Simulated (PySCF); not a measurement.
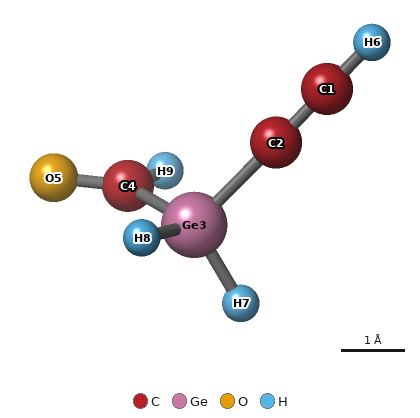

*The structure (ball-and-stick view, seen at a tilt; atoms are numbered from 1 in the order of the input). Sticks mark near contacts.*

Bond lengths as drawn: C–C 1.20 Å, C–Ge 1.90 to 2.00 Å, C–H 1.05 to 1.11 Å, C–O 1.20 Å and Ge–H 1.50 Å.

## C3H4GeO: single-point calculation

The run: single-point calculation of C3H4GeO, SMILES C#[C][GeH2][CH]=O. Method and program: M06-2X/6-31G*, RKS (PySCF 2.14.0).

The geometry comes from this level: GFN2-xTB.

**Input file (job.py)**
```python
# C#[C][GeH2][CH]=O
from pyscf import gto, dft

molecule = gto.Mole()
molecule.atom = '''
C    0.402300   1.926050   1.522060
C    0.491940   0.908760   0.885430
Ge   0.580800  -0.691750  -0.129090
C   -1.124100  -0.835830  -1.164600
O   -1.866960  -1.772610  -1.123340
H    0.333870   2.815770   2.081640
H    1.751500  -0.539130  -1.059490
H    0.796890  -1.854020   0.788730
H   -1.366240   0.042750  -1.801350
'''
molecule.verbose = 3
molecule.basis = '6-31g*'
molecule.max_memory = 1860
molecule.build()

mf = dft.RKS(molecule, xc='m06-2x')
mf.conv_tol = 1e-12
mf.grids.level = 4
mf.kernel()

etot = mf.e_tot
print('E = %.10f Eh' % etot)
```

Run on 1 thread of Arm Neoverse V2, 24 GiB of memory available, shared host.

Launch command:
```bash
OMP_NUM_THREADS=1 python job.py
```

**What the program printed**
```
converged SCF energy = -2268.46518535729
E = -2268.4651853573 Eh
```

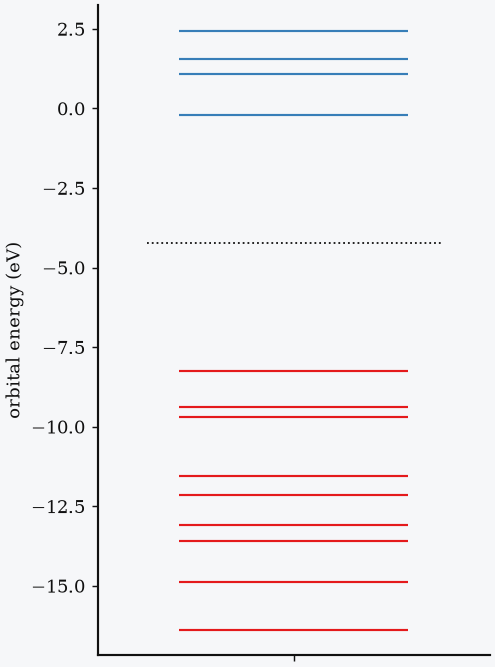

*Orbital energies near the frontier; the dotted line parts filled from empty levels, and levels within 0.02 eV of each other stand side by side.*

Highest filled −8.26 eV, lowest empty −0.20 eV, 8.06 eV apart.

**Key numbers**

| quantity | value |
| --- | --- |
| outcome | converged |
| total energy | −2268.465185 hartree |
| basis functions | 96 |
| HOMO | −8.26 eV |
| LUMO | −0.20 eV |
| dipole moment | 2.08 D |
| wall time | 56 s |
| peak memory | 0.51 GiB |
